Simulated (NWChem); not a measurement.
## Single-point calculation, with input and output: AlH$_{2}$O$_{2}$F

- system: AlH$_{2}$O$_{2}$F, SMILES [OH][Al]([OH])[F]
- method: CAM-B3LYP/6-31+G*, RKS, dispersion D3(BJ) (NWChem 7.3.0)

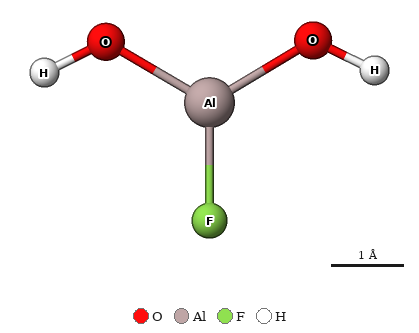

**Figure 1.** The input geometry (ball-and-stick view, seen on its broad side). Sticks mark near contacts. Bond lengths as drawn: Al–F 1.65 Å, Al–O 1.68 Å and H–O 0.96 Å.

The input:
```
start alfh2o2
memory stack 880 mb heap 220 mb global 1100 mb
geometry units au noautosym nocenter noautoz
 O   -1.09534195   2.52896378  -1.26815741
 Al  -0.09926731  -0.25479177  -0.11296783
 O    1.98604547  -0.24364239   2.28037031
 F   -1.14428586  -2.93612417  -1.30047172
 H   -2.27774359   2.66105564  -2.62554768
 H    2.63063105  -1.75542329   3.02681213
end
basis "ao basis" spherical bse
 * library 6-31+G*
end
dft
 xc xcamb88 1.00 lyp 0.81 vwn_5 0.19 hfexch 1.00
 cam 0.33 cam_alpha 0.19 cam_beta 0.46
 mult 1
 disp vdw 4
 grid fine
 convergence energy 1e-08
 direct
 maxiter 100
 mulliken
 print low
end
task dft energy
```

Machine: 1 thread of Intel Xeon (Emerald Rapids), 16 GiB of memory available, shared host.

Run as:
```bash
nwchem alfh2o2.nw > alfh2o2.out
```

Log:
```
Northwest Computational Chemistry Package (NWChem) 7.3.0
             --------------------------------------------------------

           Job information
           ---------------

    nwchem branch   = 7.3.0
    use scalapack   = T
    input           = alfh2o2.nw
    prefix          = alfh2o2.
    data base       = ./alfh2o2.db
    status          = startup
    nproc           =        1

           Memory information
           ------------------

    heap     =     28835836 doubles =      220.0 Mbytes
    stack    =    115343361 doubles =      880.0 Mbytes
    global   =    144179200 doubles =     1100.0 Mbytes (distinct from heap & stack)
    total    =    288358397 doubles =     2200.0 Mbytes
    verify   = yes
    hardfail = no

           Directory information
           ---------------------

  0 permanent = .
  0 scratch   = .

                                NWChem Input Module
                                -------------------

                             Geometry "geometry" -> ""
                             -------------------------

 Output coordinates in a.u. (scale by  1.000000000 to convert to a.u.)

  No.       Tag          Charge          X              Y              Z
 ---- ---------------- ---------- -------------- -------------- --------------
    1 O                    8.0000    -1.09534195     2.52896378    -1.26815741
    2 Al                  13.0000    -0.09926731    -0.25479177    -0.11296783
    3 O                    8.0000     1.98604547    -0.24364239     2.28037031
    4 F                    9.0000    -1.14428586    -2.93612417    -1.30047172
    5 H                    1.0000    -2.27774359     2.66105564    -2.62554768
    6 H                    1.0000     2.63063105    -1.75542329     3.02681213

      Atomic Mass
      -----------

      O                 15.994910
      Al                26.981540
      F                 18.998400
      H                  1.007825

 Effective nuclear repulsion energy (a.u.)     161.3601373004

            Nuclear Dipole moment (a.u.)
            ----------------------------
        X                 Y               Z
 ---------------- ---------------- ----------------
    -4.1105321500   -10.5492070700    -4.6738596200

            XYZ format geometry
            -------------------
     6
 geometry
 O                    -0.57963004     1.33827010    -0.67108005
 Al                   -0.05253000    -0.13483001    -0.05978001
 O                     1.05097008    -0.12893001     1.20672009
 F                    -0.60553004    -1.55373011    -0.68818005
 H                    -1.20533009     1.40817010    -1.38938010
 H                     1.39207010    -0.92893007     1.60172012

 ==============================================================================
                                internuclear distances
 ------------------------------------------------------------------------------
       center one      |      center two      | atomic units |       a.u.
 ------------------------------------------------------------------------------
    2 Al               |   1 O                |     3.17426  |     3.17426
    3 O                |   2 Al               |     3.17439  |     3.17439
    4 F                |   2 Al               |     3.11316  |     3.11316
    5 H                |   1 O                |     1.80500  |     1.80500
    6 H                |   3 O                |     1.80503  |     1.80503
 ------------------------------------------------------------------------------
                         number of included internuclear distances:          5
 ==============================================================================

 ==============================================================================
                                 internuclear angles
 ------------------------------------------------------------------------------
        center 1       |       center 2       |       center 3       |  degrees
 ------------------------------------------------------------------------------
    2 Al               |   1 O                |   5 H                |   122.92
    1 O                |   2 Al               |   3 O                |   118.52
    1 O                |   2 Al               |   4 F                |   120.74
    3 O                |   2 Al               |   4 F                |   120.74
    2 Al               |   3 O                |   6 H                |   122.92
 ------------------------------------------------------------------------------
                            number of included internuclear angles:          5
 ==============================================================================

 Summary of "ao basis" -> "" (spherical)
 ------------------------------------------------------------------------------
       Tag                 Description            Shells   Functions and Types
 ---------------- ------------------------------  ------  ---------------------
 *                          6-31+G*                   on all atoms

                                 NWChem DFT Module
                                 -----------------

                      Basis "ao basis" -> "ao basis" (spherical)
                      -----
  [basis functions not shown]

 Summary of "ao basis" -> "ao basis" (spherical)
 ------------------------------------------------------------------------------
       Tag                 Description            Shells   Functions and Types
 ---------------- ------------------------------  ------  ---------------------
 O                          6-31+G*                  8       18   4s3p1d
 Al                         6-31+G*                 10       22   5s4p1d
 F                          6-31+G*                  8       18   4s3p1d
 H                          6-31+G*                  2        2   2s

  int_init: cando_txs set to always be  F
  Caching 1-el integrals
   Time after variat. SCF:      0.4

     ---------------------------------------------
      Total Density - Mulliken Population Analysis
     ---------------------------------------------

    Atom       Charge   Shell Charges
 -----------   ------   -------------------------------------------------------
    1 O    8     9.00   2.00  0.92  3.19  0.97  2.02 -0.17  0.06  0.01
    2 Al  13    11.65   2.00  2.00  5.97  0.45  0.52  0.25  0.31 -0.02 -0.03  0.21
    3 O    8     9.00   2.00  0.92  3.19  0.97  2.02 -0.17  0.06  0.01
    4 F    9     9.58   2.00  0.95  3.51  1.05  2.14 -0.13  0.05  0.01
    5 H    1     0.39   0.36  0.03
    6 H    1     0.39   0.36  0.03
   Time prior to 1st pass:      0.4

           Memory utilization after 1st SCF pass:
           Heap Space remaining (MW):        0.00                  88
          Stack Space remaining (MW):      115.34           115342764

   convergence    iter        energy       DeltaE   RMS-Dens  Diis-err    time
 ---------------- ----- ----------------- --------- --------- ---------  ------
 d= 0,ls=0.0,diis     1   -493.9041933551 -6.55D+02  1.75D-02  1.26D+00     3.0
 d= 0,ls=0.0,diis     2   -493.8724395803  3.18D-02  7.60D-03  1.92D+00     5.6
 d= 0,ls=0.0,diis     3   -494.0354077609 -1.63D-01  8.05D-04  6.39D-03     8.3
 d= 0,ls=0.0,diis     4   -494.0361057134 -6.98D-04  1.95D-04  6.58D-04    11.1
 d= 0,ls=0.0,diis     5   -494.0361531034 -4.74D-05  9.11D-05  2.45D-04    14.0
  Resetting Diis
 d= 0,ls=0.0,diis     6   -494.0361739809 -2.09D-05  2.79D-05  3.85D-06    16.8
 d= 0,ls=0.0,diis     7   -494.0361748085 -8.28D-07  5.45D-06  3.51D-08    19.6
 d= 0,ls=0.0,diis     8   -494.0361748201 -1.16D-08  1.20D-06  2.06D-08    22.5
 d= 0,ls=0.0,diis     9   -494.0361748223 -2.26D-09  1.26D-06  3.52D-09    25.3

         Total DFT energy =     -494.036174822339
      One electron energy =    -1006.925724739844
           Coulomb energy =      398.682116876776
    Exchange-Corr. energy =      -47.150592815515
 Nuclear repulsion energy =      161.360137300448

    Dispersion correction =       -0.002111444204

 Numeric. integr. density =       39.999999943616

     Total iterative time =     24.9s

     ---------------------------------------------
      Total Density - Mulliken Population Analysis
     ---------------------------------------------

    Atom       Charge   Shell Charges
 -----------   ------   -------------------------------------------------------
    1 O    8     8.68   2.00  0.88  2.95  0.99  1.84 -0.17  0.17  0.02
    2 Al  13    12.24   2.00  2.00  5.96  0.52  0.95  0.16  0.33 -0.02 -0.04  0.37
    3 O    8     8.68   2.00  0.88  2.95  0.99  1.84 -0.17  0.17  0.02
    4 F    9     9.38   2.00  0.92  3.32  1.06  2.01 -0.11  0.18  0.01
    5 H    1     0.51   0.47  0.04
    6 H    1     0.51   0.47  0.04

     -------------------------------------------
      Total Density - Lowdin Population Analysis
     -------------------------------------------

    Atom       Charge   Shell Charges
 -----------   ------   -------------------------------------------------------
    1 O    8     8.68   1.99  0.82  2.78  0.63  1.89  0.12  0.42  0.02
    2 Al  13    12.00   2.00  1.94  5.88  0.28  0.88  0.08  0.20  0.03  0.07  0.64
    3 O    8     8.68   1.99  0.82  2.78  0.63  1.89  0.12  0.42  0.02
    4 F    9     9.44   1.99  0.90  3.16  0.75  2.02  0.15  0.45  0.01
    5 H    1     0.60   0.42  0.18
    6 H    1     0.60   0.42  0.18

 Task  times  cpu:       25.2s     wall:       25.2s
 Total times  cpu:       25.3s     wall:       25.3s
```

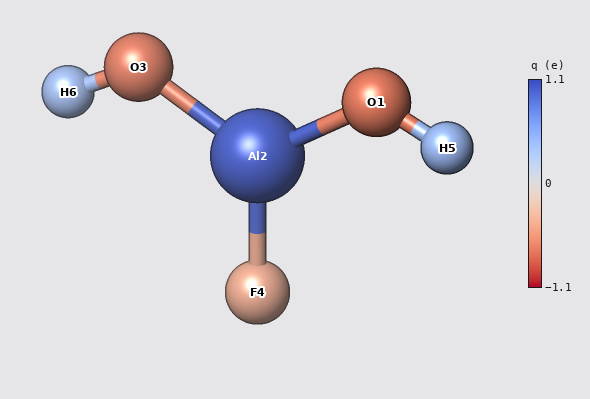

**Figure 2.** Löwdin charges, as the colour of each atom (ball-and-stick view, seen at a tilt; atoms are numbered from 1 in the order of the input). By element: O −0.68, Al +1.00, F −0.44 and H +0.40 e.

Summary:

| quantity | value |
| --- | --- |
| outcome | converged |
| total energy | −494.036175 hartree |
| dispersion energy | −0.002111 hartree |
| wall time | 26 s |
| peak memory | 0.12 GiB |
